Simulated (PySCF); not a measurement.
# H2O: NMR shifts at several levels of theory, part 2 of 2

PySCF 2.14.0. Atoms count from 0.

## (8) Nuclear shieldings: BP86/aug-pcSseg-1

What the job is given:

```
{"job": {"kind": "nmr", "xc": "BP86", "basis": "aug-pcSseg-1", "pop": false}, "charge": 0, "multiplicity": 1}
O      0.004291     0.378521    -0.002555
H     -0.768585    -0.189524    -0.011120
H      0.775774    -0.191535     0.001121
```

Level: GIAO BP86/aug-pcSseg-1 NMR shielding, non-relativistic, gas phase.

The log of the run:

```text
coarse grid: 2328 points
cycle   1  E = -76.3067757480  dE =  5.657e-02  |g| = 7.599e-01  |ddm| = 1.458e+00
cycle   2  E = -75.8835641359  dE =  4.232e-01  |g| = 1.636e+00  |ddm| = 1.476e+00
cycle   3  E = -76.4090853893  dE = -5.255e-01  |g| = 6.315e-02  |ddm| = 1.087e+00
cycle   4  E = -76.4099882164  dE = -9.028e-04  |g| = 1.042e-02  |ddm| = 8.486e-02
cycle   5  E = -76.4100056711  dE = -1.745e-05  |g| = 2.577e-03  |ddm| = 7.314e-03
cycle   6  E = -76.4100069323  dE = -1.261e-06  |g| = 1.452e-04  |ddm| = 1.410e-03
final grid: 21952 points
cycle   7  E = -76.4314549486  dE = -1.106e-05  |g| = 2.412e-03  |ddm| = 9.903e-03
cycle   8  E = -76.4314527782  dE =  2.170e-06  |g| = 4.329e-03  |ddm| = 3.824e-03
cycle   9  E = -76.4314559132  dE = -3.135e-06  |g| = 2.977e-04  |ddm| = 2.691e-03
cycle  10  E = -76.4314559306  dE = -1.742e-08  |g| = 8.019e-06  |ddm| = 2.601e-04
cycle  11  E = -76.4314559306  dE = -1.224e-11  |g| = 2.009e-06  |ddm| = 6.379e-06
converged SCF energy = -76.4314559306

GIAO shielding tensors (ppm)
atom      isotropic    diamagn.    paramagn.     s11        s22        s33       span
  0 O      324.001     389.513     -65.512    293.132    317.361    361.512     68.380
  1 H       31.029      30.818       0.211     23.920     25.488     43.678     19.757
  2 H       31.028      30.814       0.214     23.920     25.488     43.676     19.756
```

Wall time 0.43 s (1 thread of Intel Xeon at 2.30GHz, shared host).

In short: δ O0 0.0, H1 0.63 ppm (means over like atoms).

## (9) Shielding tensors: OPBE/aug-pcSseg-1

What the job is given:

```
{"job": {"kind": "nmr", "xc": "OPBE", "basis": "aug-pcSseg-1", "pop": false}, "charge": 0, "multiplicity": 1}
O      0.004291     0.378521    -0.002555
H     -0.768585    -0.189524    -0.011120
H      0.775774    -0.191535     0.001121
```

Method: GIAO OPBE/aug-pcSseg-1 NMR shielding, non-relativistic, gas phase.

The log of the run:

```text
coarse grid: 2328 points
cycle   1  E = -76.2758617262  dE =  4.241e-02  |g| = 7.124e-01  |ddm| = 1.517e+00
cycle   2  E = -75.9080675727  dE =  3.678e-01  |g| = 1.505e+00  |ddm| = 1.389e+00
cycle   3  E = -76.3699516783  dE = -4.619e-01  |g| = 5.028e-02  |ddm| = 9.793e-01
cycle   4  E = -76.3705526012  dE = -6.009e-04  |g| = 1.037e-02  |ddm| = 3.102e-02
cycle   5  E = -76.3705705595  dE = -1.796e-05  |g| = 2.356e-03  |ddm| = 9.066e-03
cycle   6  E = -76.3705716648  dE = -1.105e-06  |g| = 4.943e-05  |ddm| = 2.537e-03
final grid: 21952 points
cycle   7  E = -76.3921694790  dE =  9.813e-08  |g| = 1.400e-02  |ddm| = 2.614e-02
cycle   8  E = -76.3920813420  dE =  8.814e-05  |g| = 2.615e-02  |ddm| = 2.435e-02
cycle   9  E = -76.3922026534  dE = -1.213e-04  |g| = 4.422e-04  |ddm| = 1.638e-02
cycle  10  E = -76.3922026940  dE = -4.058e-08  |g| = 3.723e-05  |ddm| = 3.042e-04
cycle  11  E = -76.3922026942  dE = -2.619e-10  |g| = 2.138e-06  |ddm| = 2.231e-05
converged SCF energy = -76.3922026942

GIAO shielding tensors (ppm)
atom      isotropic    diamagn.    paramagn.     s11        s22        s33       span
  0 O      324.157     393.739     -69.582    293.507    318.427    360.537     67.030
  1 H       31.024      30.955       0.069     23.891     25.467     43.715     19.824
  2 H       31.023      30.949       0.074     23.890     25.466     43.713     19.823
```

Wall time 0.44 s (1 thread of Intel Xeon at 2.30GHz, shared host).

In short: δ O0 0.0, H1 0.60 ppm (means over like atoms).

## (10) Shielding tensors: KT2/aug-pcSseg-1

What the job is given:

```
{"job": {"kind": "nmr", "xc": "KT2", "basis": "aug-pcSseg-1", "pop": false}, "charge": 0, "multiplicity": 1}
O      0.004291     0.378521    -0.002555
H     -0.768585    -0.189524    -0.011120
H      0.775774    -0.191535     0.001121
```

Level: GIAO KT2/aug-pcSseg-1 NMR shielding, non-relativistic, gas phase.

The log of the run:

```text
coarse grid: 2328 points
cycle   1  E = -77.3172705189  dE =  6.336e-02  |g| = 7.817e-01  |ddm| = 1.470e+00
cycle   2  E = -76.8900356513  dE =  4.272e-01  |g| = 1.618e+00  |ddm| = 1.607e+00
cycle   3  E = -77.4291692030  dE = -5.391e-01  |g| = 5.821e-02  |ddm| = 1.187e+00
cycle   4  E = -77.4300371555  dE = -8.680e-04  |g| = 1.052e-02  |ddm| = 8.557e-02
cycle   5  E = -77.4300541459  dE = -1.699e-05  |g| = 2.710e-03  |ddm| = 4.913e-03
cycle   6  E = -77.4300555801  dE = -1.434e-06  |g| = 1.141e-04  |ddm| = 1.960e-03
final grid: 21952 points
cycle   7  E = -77.4672312210  dE = -3.257e-05  |g| = 6.781e-03  |ddm| = 1.796e-02
cycle   8  E = -77.4672108382  dE =  2.038e-05  |g| = 1.262e-02  |ddm| = 1.215e-02
cycle   9  E = -77.4672390405  dE = -2.820e-05  |g| = 3.410e-04  |ddm| = 8.214e-03
cycle  10  E = -77.4672390668  dE = -2.630e-08  |g| = 4.391e-05  |ddm| = 3.382e-04
cycle  11  E = -77.4672390671  dE = -3.253e-10  |g| = 2.325e-06  |ddm| = 2.552e-05
converged SCF energy = -77.4672390671

GIAO shielding tensors (ppm)
atom      isotropic    diamagn.    paramagn.     s11        s22        s33       span
  0 O      322.896     388.696     -65.800    293.368    317.592    357.728     64.359
  1 H       31.009      30.780       0.228     23.910     25.574     43.541     19.631
  2 H       31.007      30.776       0.231     23.909     25.574     43.539     19.630
```

It took 0.45 s on 1 thread of Intel Xeon at 2.30GHz, shared host.

This run: δ O0 0.0, H1 0.58 ppm (means over like atoms).

## (11) Nuclear shieldings: KT3/aug-pcSseg-1

What the job is given:

```
{"job": {"kind": "nmr", "xc": "KT3", "basis": "aug-pcSseg-1", "pop": false}, "charge": 0, "multiplicity": 1}
O      0.004291     0.378521    -0.002555
H     -0.768585    -0.189524    -0.011120
H      0.775774    -0.191535     0.001121
```

With the program's defaults for keys left out, this is: GIAO KT3/aug-pcSseg-1 NMR shielding, non-relativistic, gas phase.

The log of the run:

```text
coarse grid: 2328 points
cycle   1  E = -77.2498293152  dE =  6.181e-02  |g| = 7.823e-01  |ddm| = 1.502e+00
cycle   2  E = -76.7731927525  dE =  4.766e-01  |g| = 1.672e+00  |ddm| = 1.673e+00
cycle   3  E = -77.3628976594  dE = -5.897e-01  |g| = 5.822e-02  |ddm| = 1.227e+00
cycle   4  E = -77.3637803818  dE = -8.827e-04  |g| = 1.121e-02  |ddm| = 5.128e-02
cycle   5  E = -77.3638017298  dE = -2.135e-05  |g| = 2.596e-03  |ddm| = 1.040e-02
cycle   6  E = -77.3638031037  dE = -1.374e-06  |g| = 5.833e-05  |ddm| = 2.948e-03
final grid: 21952 points
cycle   7  E = -77.3982666845  dE = -2.287e-05  |g| = 1.157e-02  |ddm| = 2.454e-02
cycle   8  E = -77.3982045982  dE =  6.209e-05  |g| = 2.170e-02  |ddm| = 2.115e-02
cycle   9  E = -77.3982896282  dE = -8.503e-05  |g| = 4.486e-04  |ddm| = 1.460e-02
cycle  10  E = -77.3982896719  dE = -4.375e-08  |g| = 5.305e-05  |ddm| = 3.577e-04
cycle  11  E = -77.3982896724  dE = -5.146e-10  |g| = 2.151e-06  |ddm| = 3.418e-05
converged SCF energy = -77.3982896724

GIAO shielding tensors (ppm)
atom      isotropic    diamagn.    paramagn.     s11        s22        s33       span
  0 O      320.375     389.711     -69.336    290.105    315.313    355.707     65.603
  1 H       31.091      30.970       0.121     24.039     25.733     43.502     19.463
  2 H       31.090      30.965       0.125     24.038     25.732     43.500     19.461
```

Wall time 0.44 s (1 thread of Intel Xeon at 2.30GHz, shared host).

This run: δ O0 0.0, H1 0.65 ppm (means over like atoms).

## (12) NMR shieldings: B97-D/aug-pcSseg-1

What the job is given:

```
{"job": {"kind": "nmr", "xc": "B97-D", "basis": "aug-pcSseg-1", "pop": false}, "charge": 0, "multiplicity": 1}
O      0.004291     0.378521    -0.002555
H     -0.768585    -0.189524    -0.011120
H      0.775774    -0.191535     0.001121
```

With the program's defaults for keys left out, this is: GIAO B97-D/aug-pcSseg-1 NMR shielding, non-relativistic, gas phase.

The log of the run:

```text
coarse grid: 2328 points
cycle   1  E = -76.2601423764  dE =  5.875e-02  |g| = 7.705e-01  |ddm| = 1.478e+00
cycle   2  E = -75.8247321055  dE =  4.354e-01  |g| = 1.638e+00  |ddm| = 1.479e+00
cycle   3  E = -76.3673773073  dE = -5.426e-01  |g| = 6.162e-02  |ddm| = 1.084e+00
cycle   4  E = -76.3682951910  dE = -9.179e-04  |g| = 1.120e-02  |ddm| = 6.314e-02
cycle   5  E = -76.3683144390  dE = -1.925e-05  |g| = 2.961e-03  |ddm| = 5.394e-03
cycle   6  E = -76.3683161336  dE = -1.695e-06  |g| = 6.079e-05  |ddm| = 2.181e-03
final grid: 21952 points
cycle   7  E = -76.3893665402  dE = -1.600e-05  |g| = 6.713e-04  |ddm| = 2.046e-02
cycle   8  E = -76.3893666496  dE = -1.094e-07  |g| = 3.122e-04  |ddm| = 9.636e-04
cycle   9  E = -76.3893666555  dE = -5.936e-09  |g| = 3.094e-04  |ddm| = 4.207e-04
cycle  10  E = -76.3893666720  dE = -1.643e-08  |g| = 3.047e-05  |ddm| = 1.942e-04
cycle  11  E = -76.3893666721  dE = -1.556e-10  |g| = 1.787e-06  |ddm| = 1.767e-05
converged SCF energy = -76.3893666721

GIAO shielding tensors (ppm)
atom      isotropic    diamagn.    paramagn.     s11        s22        s33       span
  0 O      322.172     390.918     -68.746    291.003    315.643    359.870     68.867
  1 H       31.040      30.925       0.115     23.962     25.564     43.593     19.631
  2 H       31.039      30.920       0.118     23.961     25.564     43.591     19.629
```

Run time: 0.43 s. Hardware: 1 thread of Intel Xeon at 2.30GHz, shared host.

This run: δ O0 0.0, H1 0.77 ppm (means over like atoms).

## (13) Shielding tensors: B3LYP/aug-pcSseg-1

What the job is given:

```
{"job": {"kind": "nmr", "xc": "B3LYP", "basis": "aug-pcSseg-1", "pop": false}, "charge": 0, "multiplicity": 1}
O      0.004291     0.378521    -0.002555
H     -0.768585    -0.189524    -0.011120
H      0.775774    -0.191535     0.001121
```

With the program's defaults for keys left out, this is: GIAO B3LYP/aug-pcSseg-1 NMR shielding, non-relativistic, gas phase.

The log of the run:

```text
coarse grid: 2328 points
cycle   1  E = -76.3290182887  dE =  1.278e-02  |g| = 6.922e-01  |ddm| = 1.436e+00
cycle   2  E = -76.1510147697  dE =  1.780e-01  |g| = 1.192e+00  |ddm| = 1.234e+00
cycle   3  E = -76.4143261477  dE = -2.633e-01  |g| = 3.982e-02  |ddm| = 8.107e-01
cycle   4  E = -76.4146431231  dE = -3.170e-04  |g| = 6.650e-03  |ddm| = 3.775e-02
cycle   5  E = -76.4146501060  dE = -6.983e-06  |g| = 1.088e-03  |ddm| = 4.020e-03
final grid: 21952 points
cycle   6  E = -76.4304779029  dE = -8.749e-06  |g| = 1.075e-03  |ddm| = 6.891e-03
cycle   7  E = -76.4304777948  dE =  1.081e-07  |g| = 1.312e-03  |ddm| = 1.360e-03
cycle   8  E = -76.4304780738  dE = -2.790e-07  |g| = 2.306e-04  |ddm| = 9.016e-04
cycle   9  E = -76.4304780829  dE = -9.036e-09  |g| = 1.113e-05  |ddm| = 1.518e-04
cycle  10  E = -76.4304780829  dE = -2.620e-11  |g| = 2.151e-06  |ddm| = 9.142e-06
converged SCF energy = -76.4304780829

GIAO shielding tensors (ppm)
atom      isotropic    diamagn.    paramagn.     s11        s22        s33       span
  0 O      323.027     389.462     -66.436    292.947    314.669    361.463     68.516
  1 H       30.809      30.750       0.060     23.635     25.165     43.628     19.993
  2 H       30.808      30.745       0.063     23.634     25.165     43.626     19.992
```

Wall time 0.36 s (1 thread of Intel Xeon at 2.30GHz, shared host).

Key values: δ O0 0.0, H1 0.99 ppm (means over like atoms).

## (14) Run by run: NMR shifts

Isotropic shieldings (ppm), means over like atoms, with basis size and wall time:

```
               run     H1     O0  functions    time
  X3LYP/def2-TZVPP  31.11  331.8         59  0.49 s
   PW91/def2-TZVPP  31.31  333.1         59  0.57 s
   HF/aug-pcSseg-1  30.26  323.3         44   0.1 s
  LDA/aug-pcSseg-1  30.52  331.7         44  0.29 s
  PBE/aug-pcSseg-1  30.98  324.8         44  0.42 s
 BLYP/aug-pcSseg-1  31.05  322.2         44  0.42 s
 BP86/aug-pcSseg-1  31.03  324.0         44  0.43 s
 OPBE/aug-pcSseg-1  31.02  324.2         44  0.44 s
  KT2/aug-pcSseg-1  31.01  322.9         44  0.45 s
  KT3/aug-pcSseg-1  31.09  320.4         44  0.44 s
B97-D/aug-pcSseg-1  31.04  322.2         44  0.43 s
B3LYP/aug-pcSseg-1  30.81  323.0         44  0.36 s
```

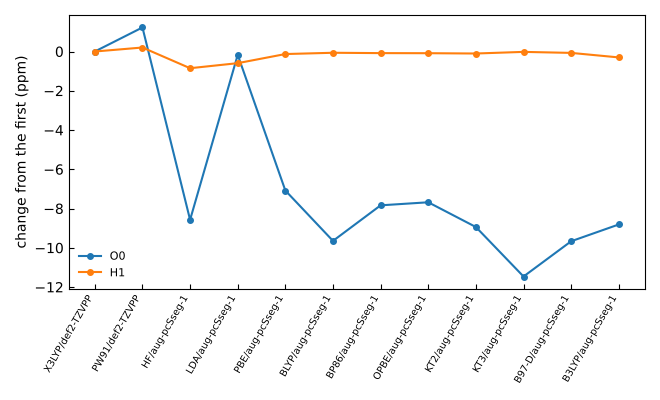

How the tabulated atoms move from run to run.

## (15) What came out

The summary covers parts 1 to 2.

```
                                                                 quantity                  value
shieldings of H, O (X3LYP/def2-TZVPP, a mean where the table joins atoms)  H1 31.1, O0 331.8 ppm
                                             range of the shielding of O0     320.4 to 333.1 ppm
```

What this shows: Single values in the summary come from the first run of each kind that ended normally (X3LYP/def2-TZVPP), which need not be the best level. At X3LYP/def2-TZVPP: Shielding is most anisotropic at O0 (span 55 ppm, paramagnetic term -49 ppm). Across the 12 runs the shielding of O0 moves most, between 320.4 (KT3/aug-pcSseg-1) and 333.1 ppm (PW91/def2-TZVPP).
